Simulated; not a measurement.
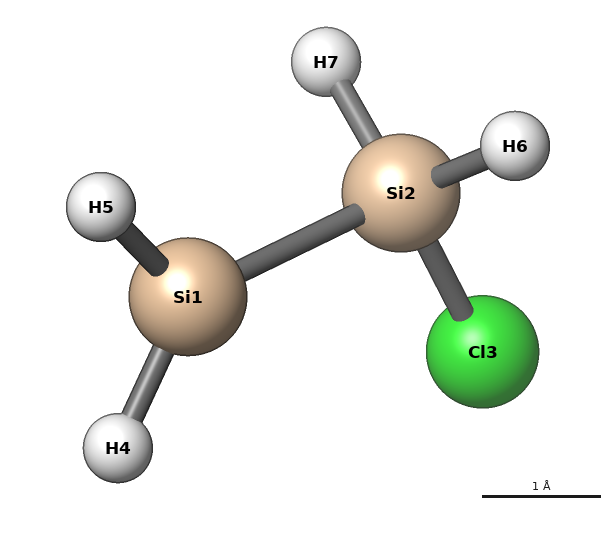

Figure made from data computed with an electronic-structure code.

Atoms carry their numbers in the input. The species has charge +1 and is a spin singlet. Geometry: atoms displaced at random (about 0.03 Å) from a stationary point of GFN2-xTB.

Give these bond angles: Si2–Si1–H4, Si2–Si1–H5, H4–Si1–H5, Si1–Si2–Cl3, Si1–Si2–H6, Si1–Si2–H7, Cl3–Si2–H6, Cl3–Si2–H7, H6–Si2–H7.

```tsv
angle	degrees
Si2–Si1–H4	129.1
Si2–Si1–H5	125.0
H4–Si1–H5	105.9
Si1–Si2–Cl3	111.3
Si1–Si2–H6	101.6
Si1–Si2–H7	103.0
Cl3–Si2–H6	113.0
Cl3–Si2–H7	112.0
H6–Si2–H7	114.9
```

Timing: the CCSD(T)/def2-TZVPP run behind this (7 atoms in its input) took 80 s of wall time on 4 threads (processor not recorded). The program was a development build.
